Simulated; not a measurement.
# Geometry relaxation of GeNH7 (part 2 of 2)

The same run, continued: GeNH7; RHF/def2-SVP. The input holds or restrains some coordinates. It belongs to a series of runs on one base structure; here: pulled along the bonds that form and break, towards end B.

Geometry of the input (Å):
```
Ge 0.0000  0.0000  0.0000
H  0.0000  0.0000  1.9000
H  1.4616  0.0000  -0.5162
H  -0.7300  1.2648  -0.5162
H  -0.7300  -1.2648  -0.5162
N  -2.0973  0.0000  0.6969
H  -2.8173  -0.6071  0.2106
H  -2.3831  0.6071  1.5174
H  -1.0245  0.0000  1.8310
```

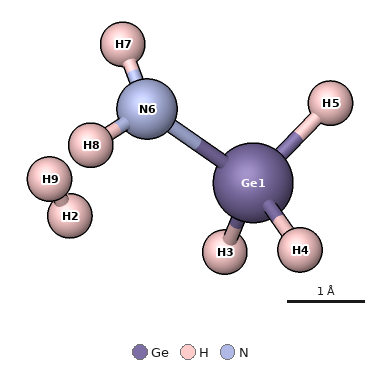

The geometry at step 13 of the log (ball-and-stick view, seen at a tilt; atoms are numbered from 1 in the order of the input).

**Trajectory as extended XYZ, continued**
```
9
Properties=species:S:1:pos:R:3:forces:R:3 step=4 energy=-58054.10180
Ge   -0.3550    0.0159   -0.3241   -1.2392   0.2219   0.1716
H     0.0054    0.0076    2.3845    3.1437   0.2683   1.2385
H     1.2993   -0.0171   -0.3583   -1.2992  -0.1103   1.2135
H    -0.6504    1.4448   -0.7054    0.6975   0.4562  -1.3082
H    -0.7017   -1.4064   -0.7204    0.2256  -0.1897  -1.3336
N    -2.1083    0.0843    0.5034    0.2579   0.1256   1.3231
H    -2.7716   -0.6428    0.2696    0.5696  -0.0850   0.3541
H    -2.3942    0.5564    1.3712    0.3066  -0.3586  -1.1331
H    -0.6442   -0.0427    2.1868   -2.6626  -0.3284  -0.5259
9
Properties=species:S:1:pos:R:3:forces:R:3 step=5 energy=-58055.04479
Ge   -0.4272    0.0344   -0.3307   -0.8479   0.1214  -0.2103
H     0.0550    0.0153    2.4019    2.1231   0.2556   0.8063
H     1.1786   -0.0288   -0.2057   -0.9780  -0.0562   1.1460
H    -0.5782    1.4666   -0.8523    0.3017  -0.1099  -0.9327
H    -0.6827   -1.3865   -0.8658    0.0271   0.3266  -0.9835
N    -2.1033    0.0688    0.5411    0.6002  -0.3463   0.2029
H    -2.7424   -0.6784    0.3247    0.3705  -0.0473   0.2404
H    -2.3997    0.5725    1.3552    0.1205   0.1567  -0.1616
H    -0.6206   -0.0639    2.2390   -1.7171  -0.3005  -0.1074
9
Properties=species:S:1:pos:R:3:forces:R:3 step=6 energy=-58055.62938
Ge   -0.4379    0.0526   -0.3822   -1.0066   0.1761   0.2165
H     0.0204   -0.0501    2.3575    1.4364   0.0437   0.5059
H     1.1209   -0.0245   -0.0755   -0.9001  -0.0084   0.8343
H    -0.5630    1.4388   -1.0064    0.2276  -0.0737  -0.7383
H    -0.6857   -1.3157   -1.0179    0.0198   0.1878  -0.7654
N    -2.0773    0.0831    0.5587    0.5058  -0.6583  -0.3338
H    -2.6436   -0.7529    0.4818    0.4207   0.3383   0.2023
H    -2.3604    0.6349    1.3465    0.2223   0.1067  -0.1852
H    -0.6941   -0.0663    2.3448   -0.9257  -0.1122   0.2636
9
Properties=species:S:1:pos:R:3:forces:R:3 step=7 energy=-58056.04612
Ge   -0.4680    0.0610   -0.3884   -0.8998   0.1018  -0.0717
H     0.0483   -0.0533    2.3312    1.1384   0.0387   0.4507
H     1.0208   -0.0252    0.0917   -0.6722   0.0107   0.5268
H    -0.5371    1.4092   -1.1205    0.1581  -0.1878  -0.3732
H    -0.6843   -1.2640   -1.1378    0.0617   0.2648  -0.4244
N    -2.0628    0.0651    0.5836    0.4424  -0.5494  -0.5429
H    -2.6248   -0.7707    0.5249    0.2716   0.2862   0.1580
H    -2.3421    0.6486    1.3452    0.1603   0.1359  -0.0818
H    -0.6706   -0.0709    2.3774   -0.6605  -0.1009   0.3585
9
Properties=species:S:1:pos:R:3:forces:R:3 step=8 energy=-58056.26569
Ge   -0.4947    0.0625   -0.4092   -1.0200   0.1298   0.1045
H     0.0711   -0.0719    2.3000    1.4168   0.0643   0.4248
H     0.9006   -0.0024    0.2497   -0.3038  -0.0389   0.1976
H    -0.5010    1.3794   -1.2008    0.0135  -0.1270  -0.1639
H    -0.6578   -1.2159   -1.2429    0.0477   0.1443  -0.1910
N    -2.0616    0.0473    0.6069    0.6750  -0.2560  -0.8818
H    -2.5966   -0.8015    0.6355    0.0844   0.1803   0.1194
H    -2.3429    0.7167    1.2932    0.0863   0.0347  -0.0596
H    -0.6377   -0.1143    2.3749   -1.0000  -0.1315   0.4500
9
Properties=species:S:1:pos:R:3:forces:R:3 step=9 energy=-58056.31954
Ge   -0.5038    0.0658   -0.4226   -1.1723  -0.0271   0.0062
H     0.0527   -0.0809    2.2873    1.5427   0.1747   0.4467
H     0.8213    0.0128    0.3429   -0.0118  -0.0365   0.0073
H    -0.4984    1.3595   -1.2506   -0.0351  -0.0231   0.0177
H    -0.6235   -1.1670   -1.3284    0.0829   0.0218  -0.0152
N    -2.0652    0.0382    0.6017    0.6824   0.0007  -1.0670
H    -2.5336   -0.8197    0.8245    0.1162   0.1229   0.0125
H    -2.3277    0.7994    1.1907   -0.0425   0.0212   0.0916
H    -0.6424   -0.2081    2.3618   -1.1624  -0.2545   0.5004
9
Properties=species:S:1:pos:R:3:forces:R:3 step=10 energy=-58056.27718 accepted=F
Ge   -0.5092    0.0716   -0.4462   -1.1660  -0.0571   0.1517
H     0.0445   -0.2727    2.2544   -1.5767   0.5231   0.9992
H     0.7914    0.0220    0.3585    0.0706  -0.0179  -0.0588
H    -0.5150    1.3593   -1.2770   -0.0330   0.0502   0.0449
H    -0.5840   -1.1441   -1.3767    0.0229  -0.0367   0.0329
N    -2.0690    0.0372    0.5888    0.2473  -0.4643  -0.8593
H    -2.4592   -0.8432    0.9253    0.4382   0.8603  -0.2405
H    -2.3148    0.8218    1.1643   -0.0044  -0.2023  -0.0526
H    -0.7054   -0.0519    2.4159    2.0010  -0.6552  -0.0175
9
Properties=species:S:1:pos:R:3:forces:R:3 step=11 energy=-58056.34731 accepted=F
Ge   -0.5073    0.0676   -0.4356   -1.1468  -0.0132   0.1047
H     0.0435   -0.1741    2.2714    0.5244  -0.0533   0.5448
H     0.8083    0.0114    0.3458    0.0202  -0.0106  -0.0109
H    -0.5121    1.3591   -1.2618   -0.0149   0.0219   0.0156
H    -0.5965   -1.1570   -1.3528    0.0200  -0.0167  -0.0015
N    -2.0699    0.0423    0.5918    0.5057  -0.1020  -1.0133
H    -2.4897   -0.8279    0.8759    0.2062   0.3158  -0.0344
H    -2.3171    0.8086    1.1867    0.0060  -0.0876  -0.0115
H    -0.6797   -0.1302    2.3860   -0.1208  -0.0544   0.4066
9
Properties=species:S:1:pos:R:3:forces:R:3 step=12 energy=-58056.33353
Ge   -0.5075    0.0653   -0.4291   -1.1342   0.0031   0.0504
H     0.0473   -0.1263    2.2792    1.3096   0.0135   0.4509
H     0.8116    0.0071    0.3456    0.0114  -0.0106   0.0014
H    -0.5087    1.3588   -1.2544   -0.0141  -0.0013   0.0134
H    -0.6018   -1.1629   -1.3426    0.0204   0.0038  -0.0036
N    -2.0709    0.0428    0.5945    0.6631   0.1395  -1.0688
H    -2.5076   -0.8197    0.8514    0.0579   0.0154   0.0543
H    -2.3213    0.8030    1.1946    0.0093  -0.0552   0.0021
H    -0.6616   -0.1679    2.3681   -0.9233  -0.1082   0.5000
9
Properties=species:S:1:pos:R:3:forces:R:3 step=13 energy=-58056.34103
Ge   -0.5110    0.0670   -0.4335   -1.0613   0.0418  -0.0264
H     0.0191   -0.1569    2.2765    1.3585  -0.0269   0.4513
H     0.8061    0.0126    0.3473    0.0007  -0.0059  -0.0014
H    -0.5167    1.3597   -1.2599   -0.0061  -0.0019   0.0172
H    -0.5907   -1.1600   -1.3510    0.0114   0.0046   0.0198
N    -2.0870    0.0534    0.5725    0.5697  -0.0152  -0.9949
H    -2.4406   -0.8166    0.9256    0.0839   0.1151   0.0088
H    -2.3094    0.8202    1.1760    0.0187  -0.0291   0.0109
H    -0.6905   -0.1794    2.3536   -0.9756  -0.0825   0.5146
9
Properties=species:S:1:pos:R:3:forces:R:3 step=14 energy=-58056.33531
Ge   -0.5151    0.0724   -0.4492   -0.9818   0.0692  -0.0588
H    -0.0417   -0.2014    2.2664    1.5925  -0.0913   0.3774
H     0.8006    0.0232    0.3375   -0.0122   0.0011   0.0156
H    -0.5261    1.3650   -1.2751   -0.0033  -0.0132   0.0057
H    -0.5832   -1.1594   -1.3610    0.0146   0.0139   0.0156
N    -2.1006    0.0606    0.5473    0.4249  -0.3853  -0.6261
H    -2.3302   -0.8038    1.0222    0.0987   0.4219  -0.2706
H    -2.2800    0.8348    1.1592    0.0347   0.0135  -0.0583
H    -0.7443   -0.1914    2.3601   -1.1681  -0.0298   0.5995
9
Properties=species:S:1:pos:R:3:forces:R:3 step=15 energy=-58056.34051
Ge   -0.5161    0.0863   -0.4455   -1.0263   0.0638   0.0249
H    -0.0317   -0.2968    2.2542    1.5710  -0.1924   0.3779
H     0.7925    0.1195    0.3522    0.0115   0.0048  -0.0025
H    -0.5604    1.3375   -1.3295   -0.0044   0.0001  -0.0224
H    -0.5441   -1.1894   -1.2964    0.0066   0.0116   0.0189
N    -2.1005    0.0839    0.5562    0.6251   0.1080  -1.0041
H    -2.3518   -0.7665    1.0212   -0.0041  -0.0005   0.0137
H    -2.2752    0.8733    1.1482   -0.0207  -0.0104   0.0107
H    -0.7333   -0.2479    2.3467   -1.1587   0.0150   0.5829
9
Properties=species:S:1:pos:R:3:forces:R:3 step=16 energy=-58056.36692
Ge   -0.5183    0.1226   -0.4303   -0.9395   0.0322  -0.0825
H    -0.0111   -0.4422    2.2432    1.2883  -0.1812   0.4094
H     0.7860    0.3001    0.3730   -0.1408   0.0419  -0.0926
H    -0.6204    1.2774   -1.4501    0.0239  -0.1441   0.1305
H    -0.4718   -1.2386   -1.1578   -0.0033   0.1703   0.1236
N    -2.1109    0.1408    0.5637    0.8469   0.5787  -1.2008
H    -2.3624   -0.6847    1.0550   -0.1179  -0.3136   0.2212
H    -2.2873    0.9608    1.1146   -0.0588  -0.1042   0.0307
H    -0.7245   -0.4362    2.2961   -0.8988  -0.0799   0.4605
9
Properties=species:S:1:pos:R:3:forces:R:3 step=17 energy=-58056.38894
Ge   -0.5176    0.1376   -0.4221   -0.8901   0.0683  -0.0508
H    -0.0097   -0.5964    2.2104    0.6787  -0.2921   0.4345
H     0.7795    0.3948    0.3742   -0.1671   0.0048  -0.0881
H    -0.6374    1.2470   -1.4902    0.0027  -0.1637   0.1196
H    -0.4393   -1.2567   -1.0826    0.0025   0.1996   0.1182
N    -2.1107    0.1612    0.5692    0.8426   0.6399  -1.1865
H    -2.3687   -0.6593    1.0632   -0.1219  -0.3477   0.2392
H    -2.3043    0.9874    1.1045   -0.0607  -0.0903   0.0204
H    -0.7122   -0.4157    2.2807   -0.2868  -0.0188   0.3935
9
Properties=species:S:1:pos:R:3:forces:R:3 step=18 energy=-58056.40094
Ge   -0.5130    0.1695   -0.4012   -0.9372   0.1552   0.1373
H    -0.0037   -0.7807    2.1502    1.2957  -0.5333   0.3377
H     0.7439    0.5708    0.3916   -0.0574   0.0136  -0.0758
H    -0.6739    1.1593   -1.5710   -0.0026  -0.0999   0.0813
H    -0.3592   -1.2713   -0.9226   -0.0065   0.1415   0.0905
N    -2.1046    0.2205    0.5890    0.5754   0.3660  -0.8598
H    -2.3358   -0.5639    1.1639   -0.0739   0.0313  -0.0264
H    -2.3827    1.0868    1.0209    0.0766  -0.2431  -0.0830
H    -0.6917   -0.5909    2.1865   -0.8700   0.1687   0.3981
9
Properties=species:S:1:pos:R:3:forces:R:3 step=19 energy=-58056.43687 accepted=F
Ge   -0.5057    0.1903   -0.3648   -0.9364   0.1517  -0.0704
H    -0.0007   -0.9657    2.1053    0.2513  -0.2441   0.3413
H     0.7479    0.6905    0.3826   -0.1709  -0.0198  -0.0230
H    -0.7016    1.0944   -1.6023    0.0443  -0.1246   0.1195
H    -0.3097   -1.2788   -0.7907   -0.0063   0.1949   0.0872
N    -2.1123    0.2553    0.5977    0.6474   0.1922  -0.6533
H    -2.4082   -0.5374    1.1356    0.0523   0.1275  -0.0815
H    -2.4070    1.1187    1.0182    0.0335  -0.1392  -0.0512
H    -0.6233   -0.5674    2.1257    0.0849  -0.1386   0.3316
9
Properties=species:S:1:pos:R:3:forces:R:3 step=20 energy=-58056.41314
Ge   -0.5096    0.1841   -0.3875   -0.9707   0.1718   0.1842
H    -0.0009   -0.8591    2.1229    1.3928  -0.6384   0.3242
H     0.7322    0.6586    0.3846   -0.0366   0.0113  -0.0324
H    -0.6896    1.1052   -1.6057    0.0005  -0.0529   0.0356
H    -0.3227   -1.2733   -0.8347   -0.0048   0.0800   0.0598
N    -2.1003    0.2492    0.6013    0.6009   0.2501  -0.8761
H    -2.3757   -0.5434    1.1447   -0.0313   0.0267  -0.0270
H    -2.3785    1.1102    1.0360    0.0343  -0.1135  -0.0298
H    -0.6755   -0.6315    2.1458   -0.9852   0.2648   0.3614
9
Properties=species:S:1:pos:R:3:forces:R:3 step=21 energy=-58056.42193
Ge   -0.5086    0.2001   -0.3770   -0.9810   0.1821   0.2089
H    -0.0056   -0.9343    2.0922    1.4370  -0.7394   0.3135
H     0.7123    0.7498    0.3759   -0.0238   0.0111  -0.0055
H    -0.6998    1.0424   -1.6478   -0.0001  -0.0245   0.0184
H    -0.2861   -1.2718   -0.7417   -0.0024   0.0346   0.0264
N    -2.0974    0.2791    0.6125    0.6224   0.1843  -0.8837
H    -2.4146   -0.5284    1.1090   -0.0096   0.0229  -0.0197
H    -2.3577    1.1277    1.0770    0.0058  -0.0363   0.0029
H    -0.6631   -0.6645    2.1072   -1.0483   0.3654   0.3389
```

**Key numbers**

| quantity | value |
| --- | --- |
| outcome | converged under the restraints of the input |
| total energy | −58056.4219 eV |
| mean-field energy | −58056.4219 eV |
| largest force (length of the vector) at the end, held atoms and coordinates included | 1.646 eV/Å |
| hardware | 1 thread of Arm Neoverse V2, 24 GiB of memory available, shared host |
| wall time | 26 s |
| peak memory | 0.15 GiB |
